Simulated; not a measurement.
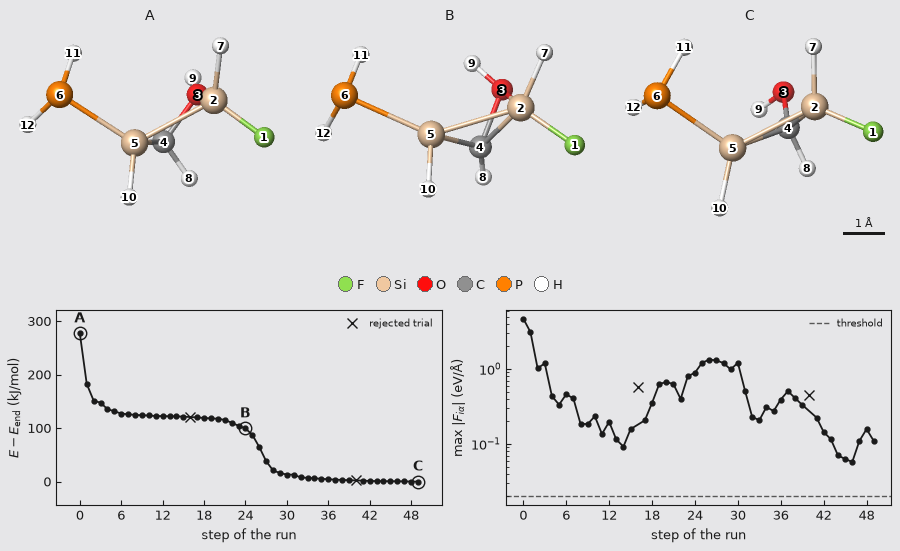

Frames of a relaxation of CH6FOPSi2, marked on the history of the run. Style: ball-and-stick. Shown at a tilt.

The run was meant to prepare an end point of a later path (hydrogen shift) calculation, from a guessed geometry; whether the relaxed structure still is that end point isn't judged here.

Computed with RKS PBE/def2-SVP. Settings: no spin polarisation; force threshold 0.02 eV/Å; at most 50 steps.

What happens along the run?

The relaxation stopped without meeting its thresholds, so the last structure isn't shown to be converged. It used up its limit of 50 steps. The energy falls by 277.0 kJ/mol in 47 accepted moves (49 points after the start). The largest force component goes from 4.7 to 0.11 eV/Å. The line search rejected the trial steps at points 16, 40 of the run, counted from 0. H9 moves most after the best rigid fit: 1.30 Å. Largest moves by element: H 1.30 Å, O 0.94 Å, C 0.75 Å, F 0.73 Å, Si 0.33 Å, P 0.20 Å. Near-neighbour distances that change, for instance: Si2–O3 1.684 → 2.912 Å, Si2–C4 2.328 → 1.889 Å, C4–Si5 1.861 → 1.986 Å, F1–Si2 1.533 → 1.644 Å. New bonds form: Si2–C4 (2.33 → 1.89 Å). Bonds break: Si2–O3 (1.68 → 2.91 Å). Among the angles between lasting bonds that change: O3–C4–Si5 101.1° → 129.0°, Si2–Si5–C4 69.3° → 52.0°, F1–Si2–Si5 115.4° → 130.5°. Among other motions, torsion angles change about Si2–Si5 by about 30°. From step 0 to 24: H9 moves most (0.76 Å), energy −177.6 kJ/mol. From step 24 to 49: H9 moves most (1.58 Å), energy −99.4 kJ/mol.

```tsv
step	E − E(0), kJ/mol	largest force component, eV/Å	note
0	0.00	4.6907	
1	-94.32	3.0999	
2	-125.61	1.0215	
3	-129.54	1.1894	
4	-141.40	0.4356	
5	-145.60	0.3345	
6	-149.70	0.4596	
7	-151.25	0.4061	
8	-152.22	0.1856	
9	-152.99	0.1845	
10	-153.40	0.2340	
12	-154.55	0.1975	
14	-155.00	0.0922	
16	-155.28	0.5798	rejected
18	-158.04	0.3531	
20	-159.42	0.6731	
22	-166.93	0.3987	
24	-177.62	0.8925	
26	-212.27	1.3325	
28	-256.09	1.1978	
31	-264.03	0.5144	
33	-269.98	0.2072	
35	-271.78	0.2745	
37	-273.34	0.5068	
39	-274.46	0.3322	
41	-275.14	0.2255	
43	-276.05	0.1162	
45	-276.30	0.0631	
47	-276.59	0.1102	
49	-277.05	0.1100
```

The PBE/def2-SVP relaxation behind this (12 atoms in its input) lasted 82 s of wall time on 2 threads of Intel Xeon 6975P-C (Granite Rapids), with a peak memory of 0.2 GiB. Launch command: `dft run input.yaml --threads 2 --pin off --max-ram 3072MiB --backend cpu --events-out ev --progress --plain --runs-dir out`. The host was shared, and the program was a development build.
